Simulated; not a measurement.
# MgSnI2: from a guess to a relaxed structure, part 2 of 2

Aim: relax a trial structure of MgSnI2 and see where it ends.

DFT PBE, scalar-relativistic, plane waves, PAW. The steps go on from the part before.

**4. Full relaxation**

The end of the coarse run is made exact in the group found at a tolerance of 0.06 Å and reduced to its primitive cell.

The input, input.yaml:

```yaml
crystal:
  lattice:
    - [5.5723800691, 0.0, 0.0]
    - [0.0, 5.5723800691, 0.0]
    - [0.0, 0.0, 4.0031507457]
  atoms:
    - { symbol: Mg, position: [0.5, 0.5, 0.0] }
    - { symbol: Sn, position: [0.0, 0.0, 0.0] }
    - { symbol: I, position: [0.5, 0.0, 0.5] }
    - { symbol: I, position: [0.0, 0.5, 0.5] }
basis:
  ecutwfc: 420
kpoints:
  mp_grid: { grid: [8, 8, 12] }
hamiltonian:
  xc: pbe
scf:
  occupations: { method: gaussian, width: 0.1 }
output:
  forces: true
  stress: true
  eigenvalues: true
relax:
  adjacent_minimum: "off"
  f_tol: 0.01
  max_steps: 80
  cell: { stress_tol: 0.05 }
```

The run is started by

```sh
$ dft run input.yaml --threads 1 --pin off --max-ram 2048MiB --backend cpu --events-out ev --progress --plain --runs-dir out
```

Standard output, cut to the lines that bear on the results:

```text
Warning: RAYON_NUM_THREADS=1 ignored (pool sized by the plan → 1); use --threads N
[...]
Pseudopotentials: kind: paw
Pseudopotential: Mg, paw, valence charge 10, recommended cutoff 420 eV (normal), Mg.paw
Pseudopotential: Sn, paw, valence charge 14, recommended cutoff 420 eV (normal), Sn.paw
Pseudopotential: I, paw, valence charge 17, recommended cutoff 420 eV (normal), I.paw
Functional definition: PBE
[...]
Crystal: 4 atoms, lattice volume = 124.304 Å³
Basis set: ecut = 420 eV, 2417 PW (Γ), exchange–correlation on 80×80×54 points (8 copies of the dense FFT grid, shifted against one another)
Bands: 35, of which v1, the nominal top of the filled ones, is band 29 counted from 1 (28 counted from 0)
Symmetry: 16 space group operations
Space group: P4/mmm (ITA 123), of the structure as read, at distance tolerance 5.0e-5 Å
k-points: 105 of 768
[...]
  atom   4  I      0.00000000     0.00000000     0.00000000
[...]
--- Stress (GPa, compression-positive) ---
       -0.003437       0.000000       0.000000
        0.000000      -0.003437       0.000000
        0.000000       0.000000       0.016671
  P = ⅓ Tr σ = 0.0033 GPa (0.033 kbar)
--- Band table (eV; the first three rows and the last of 105) ---
[...]
--- Relaxed structure (3 steps of the walk, 3 accepted, 1 SCFs on fresh bases) ---
  F+E_penalty+E_count = -22974.16263108 eV   max|allowed force component| = 1.317e-28 eV/Å   (the final SCF, on the basis selected at the relaxed cell)
  cell:  # Å, volume = 124.0753 Å³
    - [5.597482957848916, 0.0, 0.0]
    - [0.0, 5.597482957848916, 0.0]
    - [0.0, 0.0, 3.960042143926375]
  atoms:
    - { symbol: Mg, position: [0.49999999999999994, 0.49999999999999994, 0.0] }
    - { symbol: Sn, position: [1.1602257651759179e-37, 1.7508861547200213e-37, 0.0] }
    - { symbol: I, position: [0.49999999999999994, 3.164252086843412e-38, 0.49999999999999994] }
    - { symbol: I, position: [1.9196462660183367e-37, 0.49999999999999994, 0.49999999999999994] }
```

Wall time 92 s (1 thread of Arm Neoverse V2, shared host); peak memory 0.61 GiB.

Step by step:

| step | E - E(step 1) (eV/cell) | largest force component (eV/Å) | pressure (GPa) | volume (Å³) |
| --- | --- | --- | --- | --- |
| 1 | 0.0000 | 0.0000 | -0.01 | 124.30 |
| 2 | -0.0007 | 0.0000 | -0.02 | 124.27 |
| 3 | -0.0013 | 0.0000 | 0.00 | 124.08 |
| 4 | -0.0013 | 0.0000 | 0.00 | 124.08 |

Step 1 is the start. Step 4 repeats the geometry before it on a plane-wave basis chosen anew for that cell, so its energy need not be comparable with the rows above.

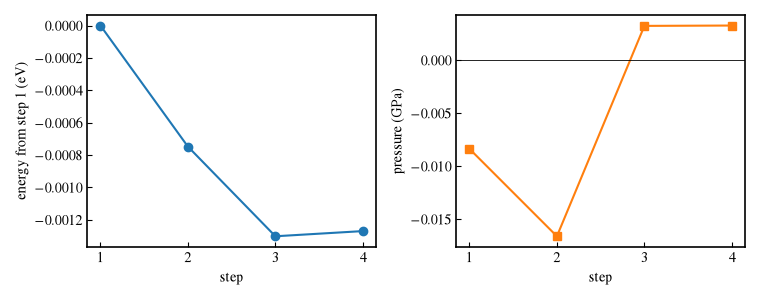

Energy and pressure along the relaxation.

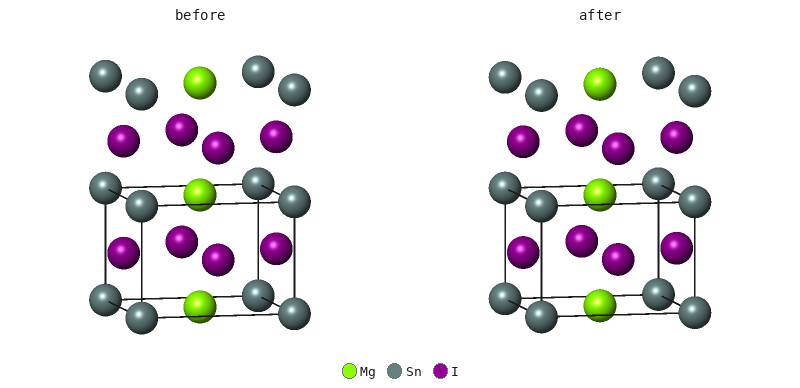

The structure before (left) and after (right) the relaxation, drawn at the same scale. The change is too small to see at this scale.

|  | before | after | change |
| --- | --- | --- | --- |
| a (Å) | 5.572 | 5.597 | +0.5 % |
| b (Å) | 5.572 | 5.597 | +0.5 % |
| c (Å) | 4.003 | 3.960 | -1.1 % |
| volume (Å³/atom) | 31.08 | 31.02 | -0.2 % |
| shortest distance (Å) | 3.431 | 3.428 | -0.1 % |
| space group (0.01 Å) | P4/mmm | P4/mmm | same |

Forces and stress were held to the start's 16 operations: a distortion of lower symmetry was not tested.

**5. A run with other settings**

The input, input.yaml:

```yaml
crystal:
  lattice:
    - [5.5974829578, 0.0, 0.0]
    - [0.0, 5.5974829578, 0.0]
    - [0.0, 0.0, 3.9600421439]
  atoms:
    - { symbol: Mg, position: [0.5, 0.5, 0.0] }
    - { symbol: Sn, position: [0.0, 0.0, 0.0] }
    - { symbol: I, position: [0.5, 0.0, 0.5] }
    - { symbol: I, position: [0.0, 0.5, 0.5] }
basis:
  ecutwfc: 420
kpoints:
  mp_grid: { grid: [8, 8, 12] }
  KSPACING: 60
hamiltonian:
  xc: pbe
scf:
  occupations: { method: gaussian, width: 0.1 }
  max_iter: 75
output:
  forces: true
  eigenvalues: true
  stress: true
```

The run is started by

```sh
$ dft run input.yaml --threads 1 --pin off --max-ram 2048MiB --backend cpu --events-out ev --progress --plain --runs-dir out
```

Standard output:

```text
Error: YAML parse error: error: line 15 column 3: unknown field `KSPACING`, expected one of mp_grid, list, band_path, initial_grid, further_shifts
  --> <input>:15:3
   |
13 | kpoints:
14 |   mp_grid: { grid: [8, 8, 12] }
15 |   KSPACING: 60
   |   ^ unknown field `KSPACING`, expected one of mp_grid, list, band_path, initial_grid, further_shifts
16 | hamiltonian:
17 |   xc: pbe
   |
```

Wall time 0.02 s (1 thread of Arm Neoverse V2, shared host); peak memory 0.02 GiB.

**6. Why it ended so**

The program refused the input before any cycle. The line that matters: «line 15 column 3: unknown field `KSPACING`, expected one of mp_grid, list, band_path, initial_grid, further_shifts»

Look at the input: kpoints.KSPACING is 60. The input holds a keyword that this program doesn't have at that place; such names come from other codes or other sections.

The cure: delete kpoints.KSPACING.

**7. What came out**

This closing draws on all 2 parts. Changes of volume or cell count from the first structure of part 1.

| quantity | value |
| --- | --- |
| symmetry at the end (tolerance 0.05 Å) | space group P4/mmm (No. 123) |
| conventional cell | a = 5.597 Å, b = 5.597 Å, c = 3.960 Å, α = 90.00°, β = 90.00°, γ = 90.00° |
| volume | 31.02 Å³/atom |
| energy over the elements, grey Sn | -0.08 eV/atom |
| gap on the mesh | none (metal) |

**Reading.** The space group P4/mmm (No. 123) is kept, and the volume per atom grows by 11.4 % from the first guess. It lies below the elements, which doesn't yet make it stable: competing phases were not computed in this session. No finished test with a distortion of lower symmetry is shown, so the end may be a saddle point. The runs treat I without spin-orbit coupling.
